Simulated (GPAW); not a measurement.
Run report: SiNH4S, property calculation

- system: SiNH4S, multiplicity 2, SMILES N[SiH2][S]
- method: SVWN5/plane waves, UKS, scalar-relativistic datasets (GPAW 26.7.0)

The geometry comes from this level: PBE0-D4/def2-TZVP.

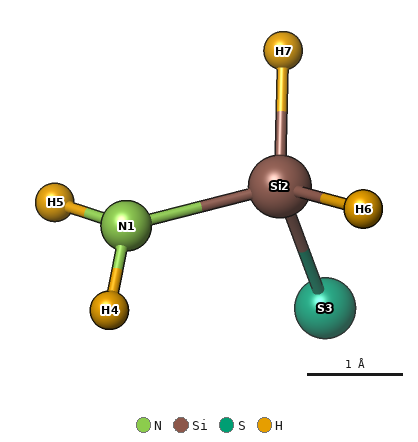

The structure (ball-and-stick view, seen at a tilt; atoms are numbered from 1 in the order of the input). Bond lengths as drawn: H–N 1.01 Å, H–Si 1.48 Å, N–Si 1.72 Å and S–Si 2.12 Å.

Results in brief

```tsv
quantity	value
outcome	converged
energy relative to the program's reference atoms	−30.9458 eV
largest force	1.161 eV/Å
dipole moment	2.44 D
hardware	1 thread of Arm Neoverse V1, 24 GiB of memory available, shared host
wall time	33 s
peak memory	0.53 GiB
```

Notes

Further notes kept with the run: datasets made with stock radii, not tested.

Input (mol_sp.py)
```python
import numpy as np
from ase import Atoms
from ase.units import Bohr, Debye
from gpaw import GPAW, PW, setup_paths
from gpaw.atom.configurations import parameters
from gpaw.atom.generator import Generator

# Structure
positions_bohr = np.array(
              [[ -1.408413,   0.046676,  -1.454333],
               [  1.231535,  -0.015118,   0.452589],
               [ -0.196909,  -0.348277,   4.185743],
               [ -2.536768,   1.582835,  -1.423720],
               [ -2.437180,  -1.544473,  -1.663337],
               [  2.657900,   2.368772,   0.084660],
               [  2.805487,  -2.218916,  -0.267963]])
atoms = Atoms("NSiSHHHH", positions=positions_bohr * Bohr)
atoms.center(vacuum=4.5)
atoms.set_initial_magnetic_moments([1 / len(atoms)] * len(atoms))

# Generate the setups first
for symbol in ["H", "N", "S", "Si"]:
    Generator(symbol, xcname="LDA_X+LDA_C_VWN", scalarrel=True, nofiles=True, txt=None).run(**parameters[symbol])
setup_paths.insert(0, ".")

# Calculator
calc = GPAW(mode=PW(400),
            xc="LDA_X+LDA_C_VWN",
            occupations={"name": "fermi-dirac", "width": 0.0, "fixmagmom": True},
            maxiter=100,
            symmetry="off",
            txt="-")
atoms.calc = calc

energy = atoms.get_potential_energy()
print(f"Energy                  {energy:.5f} eV")
forces = atoms.get_forces()
print("Forces (eV/Ang)")
for symbol, f in zip(atoms.symbols, forces):
    print(f'{symbol:2} {f[0]:9.4f} {f[1]:9.4f} {f[2]:9.4f}')
dipole = atoms.get_dipole_moment() / Debye
print(f"Dipole                  {np.linalg.norm(dipole):.3f} D")
print("Moments:", atoms.get_magnetic_moments().round(3))
```

Launched with:
```bash
python3 mol_sp.py
```

What the program printed
```
__  _  _
 | _ |_)|_||  |
 |__||  | ||/\| - 26.7.0

units:  Angstrom and eV
cores:  1
OpenMP: False

Versions:
  Python: 3.12.14
  ASE:    3.29.0
  Numpy:  2.5.5
  Scipy:  1.18.1
  Libxc:  7.0.0

        _gpaw.cpython-312-aarch64-linux-gnu.so

Input parameters:
  mode=PW(ecut=400.0),
  maxiter=100,
  occupations=Occupations(name='fermi-dirac', width=0.0, fixmagmom=True),
  symmetry=Symmetry(point_group=False, time_reversal=False),
  xc=XC(name='LDA_X+LDA_C_VWN')

Diagonalizing LCAO Hamiltonian
Converting LCAO to pw mode
        .----------------------------.
       /|                            |
      / |                            |
     /  |                            |
    /   |                            |
   /    |                            |
  /     |                            |
 *      |                            |
 |      |                            |
 |      |         S                  |
 |      |                            |
 |      |              H             |
 |      |       H   Si               |
 |      |      H N    H              |
 |      |                            |
 |      .----------------------------.
 |     /                            /
 |    /                            /
 |   /                            /
 |  /                            /
 | /                            /
 |/                            /
 *----------------------------*

Atoms  # Å, Bohr magnetons
|   | symbol |        x |        y |        z |    initial magnetic moments |
|---|--------|----------|----------|----------|-----------------------------|
| 0 |      N | 5.097100 | 5.698900 | 4.610600 | ( 0.0000,  0.0000,  0.1429) |
| 1 |     Si | 6.494100 | 5.666200 | 5.619700 | ( 0.0000,  0.0000,  0.1429) |
| 2 |      S | 5.738200 | 5.489900 | 7.595200 | ( 0.0000,  0.0000,  0.1429) |
| 3 |      H | 4.500000 | 6.511800 | 4.626800 | ( 0.0000,  0.0000,  0.1429) |
| 4 |      H | 4.552700 | 4.856900 | 4.500000 | ( 0.0000,  0.0000,  0.1429) |
| 5 |      H | 7.248900 | 6.927700 | 5.425000 | ( 0.0000,  0.0000,  0.1429) |
| 6 |      H | 7.327000 | 4.500000 | 5.238400 | ( 0.0000,  0.0000,  0.1429) |

Unit cell  # Å
| periodic |         x |         y |         z |   lengths |    angles |
|----------|-----------|-----------|-----------|-----------|-----------|
|       no | 11.827000 |  0.000000 |  0.000000 | 11.827000 | 90.000000 |
|       no |  0.000000 | 11.427700 |  0.000000 | 11.427700 | 90.000000 |
|       no |  0.000000 |  0.000000 | 12.095200 | 12.095200 | 90.000000 |

Number of symmetries: 1
Symmetry operations  # r_c * U_cc + t_c -> r_c
|   | kind |            matrix            |
|---|------|------------------------------|
| 0 |  E   |  1, 0, 0,  0, 1, 0,  0, 0, 1 |

BZ-sampling:
  Number of BZ points: 1
  Number of IBZ points: 1

  Monkhorst-Pack size: [1, 1, 1]
  Monkhorst-Pack shift: [0, 0, 0]

K-points  # in reciprocal-cell coordinates
|   |                                coordinates |     weight |
|---|--------------------------------------------|------------|
| 0 | (  0.00000000,   0.00000000,   0.00000000) | 1.00000000 |

Plane wave coefficients: 14863
Cutoff: 400.0 eV

Spin-components: 2 (collinear spins)
Bands:           16
Projectors:      27
Spin-degeneracy: 1
Datatype:        float64

  Storage: CPU
  Wave functions: 7_609_856 bytes (7_609_856 per core)
  Projectors: 8_085_472 bytes (8_085_472 per core)

Parallelization:
  kpt:    1
  domain: 1
  band:   1

Density:
  Valence electrons: 19.0
  Components: 2
  Grid points: [56 54 56]
  Charge: 0.0  # |e|

Potential:
  Grid points: [56 54 56]

species:
  N:
    name:    Nitrogen
    Z:       7.0
    valence: 5
    core:    2
    charge:  0.0  # [|e|]
    file:    N.LDA_X+LDA_C_VWN
    compensation charges:
      type: gauss
      rc: 0.18  # [Å]
      lmax: 2
    cutoffs:
      filter: 1.11  # [Å]
      core: 0.96  # [Å]
    projectors
    | kind |    occ | energy [eV] | rcut [Å] |
    |------|--------|-------------|----------|
    |   2s |  2.000 |     -18.423 |    0.603 |
    |   2p |  3.000 |      -7.240 |    0.529 |
    |    s |        |       8.789 |    0.603 |
    |    p |        |      19.972 |    0.529 |
    |    d |        |       0.000 |    0.577 |

    Using partial waves for N as LCAO basis

  Si:
    name:    Silicon
    Z:       14.0
    valence: 4
    core:    10
    charge:  0.0  # [|e|]
    file:    Si.LDA_X+LDA_C_VWN
    compensation charges:
      type: gauss
      rc: 0.33  # [Å]
      lmax: 2
    cutoffs:
      filter: 1.86  # [Å]
      core: 2.06  # [Å]
    projectors
    | kind |    occ | energy [eV] | rcut [Å] |
    |------|--------|-------------|----------|
    |   3s |  2.000 |     -10.878 |    1.058 |
    |   3p |  2.000 |      -4.162 |    1.058 |
    |    s |        |      16.333 |    1.058 |
    |    p |        |      23.050 |    1.058 |
    |    d |        |       0.000 |    1.058 |

    Using partial waves for Si as LCAO basis

  S:
    name:    Sulfur
    Z:       16.0
    valence: 6
    core:    10
    charge:  0.0  # [|e|]
    file:    S.LDA_X+LDA_C_VWN
    compensation charges:
      type: gauss
      rc: 0.24  # [Å]
      lmax: 2
    cutoffs:
      filter: 1.77  # [Å]
      core: 1.66  # [Å]
    projectors
    | kind |    occ | energy [eV] | rcut [Å] |
    |------|--------|-------------|----------|
    |   3s |  2.000 |     -17.280 |    0.974 |
    |   3p |  4.000 |      -7.107 |    0.979 |
    |    s |        |       9.931 |    0.974 |
    |    p |        |      20.104 |    0.979 |
    |    d |        |       0.000 |    0.900 |

    Using partial waves for S as LCAO basis

  H:
    name:    Hydrogen
    Z:       1.0
    valence: 1
    core:    0
    charge:  0.0  # [|e|]
    file:    H.LDA_X+LDA_C_VWN
    compensation charges:
      type: gauss
      rc: 0.15  # [Å]
      lmax: 2
    cutoffs:
      filter: 0.85  # [Å]
      core: 0.53  # [Å]
    projectors
    | kind |    occ | energy [eV] | rcut [Å] |
    |------|--------|-------------|----------|
    |   1s |  1.000 |      -6.354 |    0.476 |
    |    s |        |      20.858 |    0.476 |
    |    p |        |       0.000 |    0.476 |

    Using partial waves for H as LCAO basis

Reference energy: -20203.012950  # eV

eigensolver:
  PPCG
  Converge bands: occupied
  niter=2

density mixing:
  MSR1-Mixer
  Pratt-step length: 0.05
  Maximum mixing coefficient: 0.75
  Old densities: 10
  SVD Regularization: 0.005
  Good broyden scale: 1.0
  Trust region scale: 1.0
  Backstep threshold: 4.0
  History deletion threshold: 6.0
  Fourier metric: weight=20.0, sigma=0.015

occupation numbers:
  Fixed magnetic moment: 1.000
  # Zero width

poisson solver:
  ecut: 3200.0  # eV

xc functional:
  name: None

Initialization done in: 2.190 s

convergence criteria:
- Maximum [total energy] change in last 3 cyles: 0.0005 eV / valence electron
- Maximum integral of absolute [dens]ity change: 0.0001 electrons / valence electron
- Maximum integral of absolute [eigenst]ate change: 4e-08 eV^2 / valence electron
maximum number of iterations: 100

SCF iterations
|iter     |     time |      energy | eigst |  dens |  magmom |
|---------|----------|-------------|-------|-------|---------|
|iter:   1| 00:00:03 |  -33.645564 | +0.33 |       |  +0.9977|
|iter:   2| 00:00:05 |  -33.051564 | -1.39 | -0.51 |  +0.9978|
|iter:   3| 00:00:07 |  -31.489667 | -1.02 | -0.54 |  +0.9984|
|iter:   4| 00:00:08 |  -31.334544 | -1.14 | -0.61 |  +0.9991|
|iter:   5| 00:00:10 |  -31.054176 | -1.46 | -0.82 |  +0.9991|
|iter:   6| 00:00:11 |  -30.988010 | -2.07 | -0.72 |  +0.9998|
|iter:   7| 00:00:13 |  -30.951685 | -2.84 | -1.36 |  +0.9999|
|iter:   8| 00:00:15 |  -30.946169 | -3.06 | -1.63 |  +1.0000|
|iter:   9| 00:00:16 |  -30.946217c| -4.37 | -2.01 |  +1.0000|
|iter:  10| 00:00:18 |  -30.946103c| -4.91 | -2.16 |  +1.0000|
|iter:  11| 00:00:20 |  -30.945919c| -5.14 | -2.33 |  +1.0000|
|iter:  12| 00:00:21 |  -30.945829c| -5.57 | -2.41 |  +1.0000|
|iter:  13| 00:00:23 |  -30.945806c| -5.91 | -2.50 |  +1.0000|
|iter:  14| 00:00:25 |  -30.945753c| -5.14 | -2.59 |  +1.0000|
|iter:  15| 00:00:27 |  -30.945784c| -5.29 | -2.83 |  +1.0000|
|iter:  16| 00:00:29 |  -30.945786c| -6.56 | -3.64 |  +1.0000|
|iter:  17| 00:00:30 |  -30.945786c| -7.63c| -4.06c|  +1.0000|

Converged in 17 steps
SCF loop duration: 27.981 s (1.646 s/step)
Energy contributions relative to reference atoms: (reference = -20203.012950)

Energy contributions:
  Kinetic:          26.808808
  Coulomb:         -27.242717
  Zero:             -0.048070
  External:          0.000000
  Xc:              -30.463806
  Entropy:           0.000000
  Spinorbit:         0.000000
  ----------------------------
  Free energy:     -30.945786
  Extrapolated:    -30.945786

dipole moment: (-0.212707, 0.028876, -0.459552)  # |e|*Ang

Total magnetic moment: (0.000000, 0.000000, 1.000000)

Local magnetic moments
|        x |        y |         z |
|----------|----------|-----------|
| 0.000000 | 0.000000 |  0.074080 |  # N    0
| 0.000000 | 0.000000 | -0.004645 |  # Si   1
| 0.000000 | 0.000000 |  0.400901 |  # S    2
| 0.000000 | 0.000000 | -0.000869 |  # H    3
| 0.000000 | 0.000000 | -0.000870 |  # H    4
| 0.000000 | 0.000000 | -0.000666 |  # H    5
| 0.000000 | 0.000000 | -0.000666 |  # H    6

Fermi levels: -3.108, -5.412
Eigenvalues  # (at kpt = [0.000, 0.000, 0.000])
| band index |      eig [eV] | occ [0-1] |      eig [eV] | occ [0-1] |
|------------|---------------|-----------|---------------|-----------|
|          0 |       -22.100 |     1.000 |       -21.887 |     1.000 |
|        ... |               |           |               |           |
|          2 |       -13.132 |     1.000 |       -12.992 |     1.000 |
|          3 |       -12.755 |     1.000 |       -12.658 |     1.000 |
|          4 |        -9.954 |     1.000 |        -9.844 |     1.000 |
|          5 |        -8.590 |     1.000 |        -8.312 |     1.000 |
|          6 |        -8.332 |     1.000 |        -8.235 |     1.000 |
|          7 |        -6.956 |     1.000 |        -6.547 |     1.000 |
|          8 |        -6.323 |     1.000 |        -5.463 |     1.000 |
|          9 |        -5.759 |     1.000 |        -5.362 |     0.000 |
|         10 |        -0.855 |     0.000 |        -0.785 |     0.000 |
|         11 |        -0.212 |     0.000 |        -0.112 |     0.000 |
|         12 |         0.019 |     0.000 |         0.082 |     0.000 |
|         13 |         0.328 |     0.000 |         0.341 |     0.000 |
|         14 |         0.532 |     0.000 |         0.544 |     0.000 |
|         15 |         0.748 |     0.000 |         0.750 |     0.000 |

Gap: 4.507 eV
Transition (v -> c):
  (s=1, k=0, n=9, [0.00, 0.00, 0.00]) -> (s=0, k=0, n=10, [0.00, 0.00, 0.00])
No difference between direct/indirect transitions
vacuum-level: 0.338  # V
Energy                  -30.94579 eV

Forces  # eV/Ang
|        x |        y |        z |
|----------|----------|----------|
|  0.91914 |  0.06428 | -0.16917 |  # N    0
|  0.25413 | -0.05677 |  0.83666 |  # Si   1
| -0.01095 |  0.03458 | -0.46529 |  # S    2
| -0.69485 |  0.92969 |  0.03735 |  # H    3
| -0.63325 | -0.96565 | -0.10754 |  # H    4
|  0.05881 |  0.18338 | -0.10796 |  # H    5
|  0.06859 | -0.16006 | -0.13423 |  # H    6

Force computation time: 0.665  # s
Forces (eV/Ang)
N     0.9191    0.0643   -0.1692
Si    0.2541   -0.0568    0.8367
S    -0.0109    0.0346   -0.4653
H    -0.6949    0.9297    0.0374
H    -0.6332   -0.9656   -0.1075
H     0.0588    0.1834   -0.1080
H     0.0686   -0.1601   -0.1342
Dipole                  2.436 D
Moments: [ 0.074 -0.005  0.401 -0.001 -0.001 -0.001 -0.001]
```
